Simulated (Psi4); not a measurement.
# Single-point calculation, with input and output: ZnF2 (charge +1)

- system: ZnF2, charge +1, multiplicity 2
- method: r2SCAN/def2-SVP, UKS (Psi4 1.11)

The geometry was optimised with r2SCAN/def2-SVP.

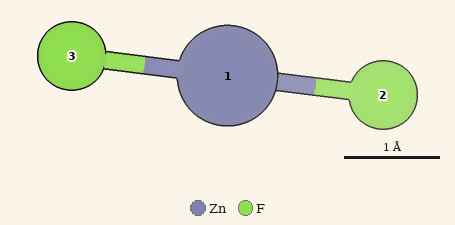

**Figure 1.** The structure (ball-and-stick view, seen at a tilt; atoms are numbered from 1 in the order of the input). Sticks mark near contacts. Bond lengths as drawn: F–Zn 1.72 Å.

Input (run.py)
```python
import psi4

psi4.set_memory(1600000000)
psi4.set_num_threads(1)
psi4.core.set_output_file('output.dat', False)

molecule = psi4.geometry("""
1 2
Zn    -0.004820    -0.002769    -0.000267
F     -0.020398    -0.023409     1.723783
F      0.014788     0.020184    -1.724255
""")

psi4.set_options({
    'basis': 'def2-SVP',
    'reference': 'uks',
})

e = psi4.energy("r2scan")
print('E =', round(e, 9))
```

Run on 1 thread of Intel Xeon @ 2.60GHz (Ice Lake), 24 GiB of memory available, shared host.

Command:
```bash
python run.py
```

The program's output
```
=> Loading Basis Set <=

    Name: DEF2-SVP
    Role: ORBITAL
    Keyword: BASIS

         ---------------------------------------------------------
                                   SCF
                              UKS Reference
                        1 Threads,   1525 MiB Core
         ---------------------------------------------------------

  ==> Geometry <==

    Molecular point group: cs
    Full point group: Cs

    Geometry (in Angstrom), charge = 1, multiplicity = 2:

       Center              X                  Y                   Z               Mass
    ------------   -----------------  -----------------  -----------------  -----------------
         ZN           0.000866098723    -0.000011556639     0.000000000000    63.929142010000
         F            0.024651967775     1.724068290299     0.000000000000    18.998403162730
         F           -0.027566367886    -1.724029402504     0.000000000000    18.998403162730

  Running in cs symmetry.

  Rotational constants: A = 131023.51580  B =      0.14923  C =      0.14923 [cm^-1]
  Rotational constants: A = 3927986185.65059  B =   4473.74659  C =   4473.74149 [MHz]
  Nuclear repulsion =  178.157302400361203

  Charge       = 1
  Multiplicity = 2
  Electrons    = 47
  Nalpha       = 24
  Nbeta        = 23

  ==> Algorithm <==

  SCF Algorithm Type is DF.
  DIIS enabled.
  MOM disabled.
  Fractional occupation disabled.
  Guess Type is SAD.
  Energy threshold   = 1.00e-06
  Density threshold  = 1.00e-06
  Integral threshold = 1.00e-12

  ==> Primary Basis <==

  Basis Set: DEF2-SVP
    Blend: DEF2-SVP
    Number of shells: 23
    Number of basis functions: 59
    Number of Cartesian functions: 66
    Spherical Harmonics?: true
    Max angular momentum: 3

  ==> DFT Potential <==

   => LibXC <=

    Version 7.1.2

   => Composite Functional: R2SCAN <=

    r2SCAN Meta-GGA XC Functional  (0.1021/acs.jpclett.0c02405)

    Deriv               =              1
    GGA                 =           TRUE
    Meta                =           TRUE

    Exchange Hybrid     =          FALSE
    MP2 Hybrid          =          FALSE

   => Exchange Functionals <=

    1.0000   XC_MGGA_X_R2SCAN

   => Correlation Functionals <=

    1.0000   XC_MGGA_C_R2SCAN

   => LibXC Density Thresholds  <==

    XC_MGGA_C_R2SCAN:  1.00E-15
    XC_MGGA_X_R2SCAN:  1.00E-11

   => Molecular Quadrature <=

    Radial Scheme          =       TREUTLER
    Pruning Scheme         =           NONE
    Nuclear Scheme         =       TREUTLER

    Blocking Scheme        =         OCTREE
    BS radius alpha        =              1
    Pruning alpha          =              1
    Radial Points          =             75
    Spherical Points       =            302
    Total Points           =          65682
    Total Blocks           =            575
    Max Points             =            254
    Max Functions          =             58
    Weights Tolerance      =       1.00E-15

   => Loading Basis Set <=

    Name: (DEF2-SVP AUX)
    Role: JKFIT
    Keyword: DF_BASIS_SCF

  ==> Integral Setup <==

  DFHelper Memory: AOs need 0.013 GiB; user supplied 0.914 GiB.
  SCF_SUBTYPE=INCORE selected. In-core MEM_DF algorithm will be used.
  Using in-core AOs.

  ==> MemDFJK: Density-Fitted J/K Matrices <==

    J tasked:                   Yes
    K tasked:                    No
    wK tasked:                   No
    Memory [MiB]:               936
    Algorithm:                 Core
    Schwarz Cutoff:           1E-12
    Mask sparsity (%):       2.1833
    Fitting Condition:        1E-10

   => Auxiliary Basis Set <=

  Basis Set: (DEF2-SVP AUX)
    Blend: DEF2-UNIVERSAL-JKFIT
    Number of shells: 108
    Number of basis functions: 418
    Number of Cartesian functions: 563
    Spherical Harmonics?: true
    Max angular momentum: 6

  Cached 100.0% of DFT collocation blocks in 0.203 [GiB].

  Minimum eigenvalue in the overlap matrix is 5.1152584784E-02.
  Reciprocal condition number of the overlap matrix is 1.8285808425E-02.
    Using symmetric orthogonalization.

  ==> Pre-Iterations <==

  SCF Guess: Superposition of Atomic Densities via on-the-fly atomic UHF (no occupation information).

   -------------------------
    Irrep   Nso     Nmo
   -------------------------
     A'        41      41
     A"        18      18
   -------------------------
    Total      59      59
   -------------------------

  ==> Iterations <==

                           Total Energy        Delta E     RMS |[F,P]|

   @DF-UKS iter SAD: -1975.52617589789565   -1.97553e+03   0.00000e+00
    Occupation by irrep:
             Ap   App
    DOCC [    18,    5 ]
    SOCC [     1,    0 ]
    NA   [    19,    5 ]
    NB   [    18,    5 ]

   @DF-UKS iter   1: -1976.32967500600398   -8.03499e-01   5.09394e-02 ADIIS/DIIS
    Occupation by irrep:
             Ap   App
    DOCC [    18,    5 ]
    SOCC [     0,    1 ]
    NA   [    18,    6 ]
    NB   [    18,    5 ]

   @DF-UKS iter   2: -1944.22254624342941    3.21071e+01   7.09914e-02 ADIIS/DIIS
   @DF-UKS iter   3: -1978.11962708961528   -3.38971e+01   7.49819e-03 ADIIS/DIIS
   @DF-UKS iter   4: -1978.11187110478181    7.75598e-03   8.56398e-03 ADIIS/DIIS
   @DF-UKS iter   5: -1978.12259325608602   -1.07222e-02   6.01729e-03 ADIIS/DIIS
   @DF-UKS iter   6: -1978.09938456268469    2.32087e-02   7.58297e-03 ADIIS/DIIS
   @DF-UKS iter   7: -1978.15639974110877   -5.70152e-02   5.78644e-04 ADIIS/DIIS
   @DF-UKS iter   8: -1978.15655536990630   -1.55629e-04   3.43983e-04 ADIIS/DIIS
   @DF-UKS iter   9: -1978.15661785226121   -6.24824e-05   1.31122e-04 ADIIS/DIIS
   @DF-UKS iter  10: -1978.15662470085545   -6.84859e-06   5.24477e-05 DIIS
   @DF-UKS iter  11: -1978.15662490540876   -2.04553e-07   4.40164e-05 DIIS
   @DF-UKS iter  12: -1978.15662618949409   -1.28409e-06   2.53797e-05 DIIS
   @DF-UKS iter  13: -1978.15662670515735   -5.15663e-07   1.04361e-05 DIIS
   @DF-UKS iter  14: -1978.15662680948299   -1.04326e-07   1.66212e-06 DIIS
   @DF-UKS iter  15: -1978.15662681212484   -2.64185e-09   2.57233e-07 DIIS
  Energy and wave function converged.

  ==> Post-Iterations <==

   Electrons on quadrature grid:
      Nalpha   =   23.9999612647 ; deviation = -3.874e-05
      Nbeta    =   22.9999714540 ; deviation = -2.855e-05
      Ntotal   =   46.9999327188 ; deviation = -6.728e-05

   @Spin Contamination Metric:   5.702161619E-03
   @S^2 Expected:                7.500000000E-01
   @S^2 Observed:                7.557021616E-01
   @S   Expected:                5.000000000E-01
   @S   Observed:                5.000000000E-01

    Orbital Energies [Eh]
    ---------------------

    Alpha Occupied:

       1Ap  -347.096194     2Ap   -42.436825     1App  -37.402528
       3Ap   -37.397963     4Ap   -37.397792     5Ap   -24.820522
       6Ap   -24.820371     7Ap    -5.161165     2App   -3.540314
       8Ap    -3.536953     9Ap    -3.532196    10Ap    -1.422210
      11Ap    -1.412362    12Ap    -0.838079     3App   -0.825157
      13Ap    -0.812930     4App   -0.801319    14Ap    -0.801269
       5App   -0.719695    15Ap    -0.703824     6App   -0.693964
      16Ap    -0.678142    17Ap    -0.674623    18Ap    -0.651178

    Alpha Virtual:

      19Ap    -0.358389     7App   -0.230692    20Ap    -0.224722
      21Ap    -0.074435    22Ap    -0.000583     8App    0.703779
      23Ap     0.726447    24Ap     0.859591    25Ap     0.875143
       9App    0.897296    26Ap     0.926960    10App    0.951971
      27Ap     0.951983    28Ap     1.065536    11App    1.149605
      29Ap     1.164453    30Ap     1.466252    31Ap     1.507788
      32Ap     2.713839    12App    2.722667    13App    2.730889
      33Ap     2.733883    14App    2.734314    34Ap     2.753191
      35Ap     2.756325    15App    2.829516    36Ap     2.862337
      37Ap     3.410901    38Ap     6.125528    16App    6.125702
      17App    6.127737    39Ap     6.129166    18App    6.129404
      40Ap     6.134572    41Ap     6.195686

    Beta Occupied:

       1Ap  -347.096285     2Ap   -42.433759     1App  -37.399576
       3Ap   -37.397254     4Ap   -37.394720     5Ap   -24.802574
       6Ap   -24.802433     7Ap    -5.155982     2App   -3.533614
       8Ap    -3.530498     9Ap    -3.530186    10Ap    -1.382356
      11Ap    -1.371061    12Ap    -0.831770    13Ap    -0.809778
       3App   -0.806984     4App   -0.798841    14Ap    -0.798689
      15Ap    -0.688115    16Ap    -0.669390    17Ap    -0.659573
      18Ap    -0.635978     5App   -0.631545

    Beta Virtual:

       6App   -0.607524    19Ap    -0.355397     7App   -0.227922
      20Ap    -0.225892    21Ap    -0.072848    22Ap     0.002417
      23Ap     0.730422     8App    0.749520    24Ap     0.872975
      25Ap     0.896284    26Ap     0.933600     9App    0.950897
      27Ap     0.950914    10App    0.967123    28Ap     1.073724
      29Ap     1.167297    11App    1.178883    30Ap     1.489224
      31Ap     1.520508    32Ap     2.760416    33Ap     2.766954
      12App    2.773357    13App    2.779565    14App    2.782961
      34Ap     2.790255    35Ap     2.791237    36Ap     2.873135
      15App    2.879441    37Ap     3.435217    16App    6.130838
      38Ap     6.130902    17App    6.132157    39Ap     6.132210
      18App    6.136163    40Ap     6.136639    41Ap     6.199117

    Final Occupation by Irrep:
             Ap   App
    DOCC [    18,    5 ]
    SOCC [     0,    1 ]
    NA   [    18,    6 ]
    NB   [    18,    5 ]

  @DF-UKS Final Energy: -1978.15662681212484

   => Energetics <=

    Nuclear Repulsion Energy =            178.1573024003612034
    One-Electron Energy =               -3100.0185647588314168
    Two-Electron Energy =                1035.3539392848340412
    DFT Exchange-Correlation Energy =     -91.6493037384884275
    Empirical Dispersion Energy =           0.0000000000000000
    VV10 Nonlocal Energy =                  0.0000000000000000
    Total Energy =                      -1978.1566268121248413

  UHF NO Occupations:
  HONO-2 :   18 Ap 1.9996570
  HONO-1 :    5App 1.9978956
  HONO-0 :    6App 1.0000000
  LUNO+0 :    7App 0.0021044
  LUNO+1 :   19 Ap 0.0003430
  LUNO+2 :   20 Ap 0.0001239
  LUNO+3 :   21 Ap 0.0000870

Computation Completed

Properties will be evaluated at   0.000000,   0.000000,   0.000000 [a0]

Properties computed using the SCF density matrix

 Multipole Moments:

 ------------------------------------------------------------------------------------
     Multipole            Electronic (a.u.)      Nuclear  (a.u.)        Total (a.u.)
 ------------------------------------------------------------------------------------

 L = 1.  Multiply by 2.5417464519 to convert [e a0] to [Debye]
 Dipole X            :          0.0039428           -0.0004661            0.0034767
 Dipole Y            :         -0.0000924            0.0000062           -0.0000862
 Dipole Z            :          0.0000000            0.0000000            0.0000000
 Magnitude           :                                                    0.0034777

 ------------------------------------------------------------------------------------

	total time  =          7 seconds =       0.12 minutes
```

Standard output
```
E = -1978.156626812
```

Summary

| quantity | value |
| --- | --- |
| outcome | converged |
| total energy | −1978.156627 hartree |
| basis functions | 59 |
| ⟨S²⟩ | 0.756 |
| wall time | 7.8 s |
| peak memory | 0.43 GiB |
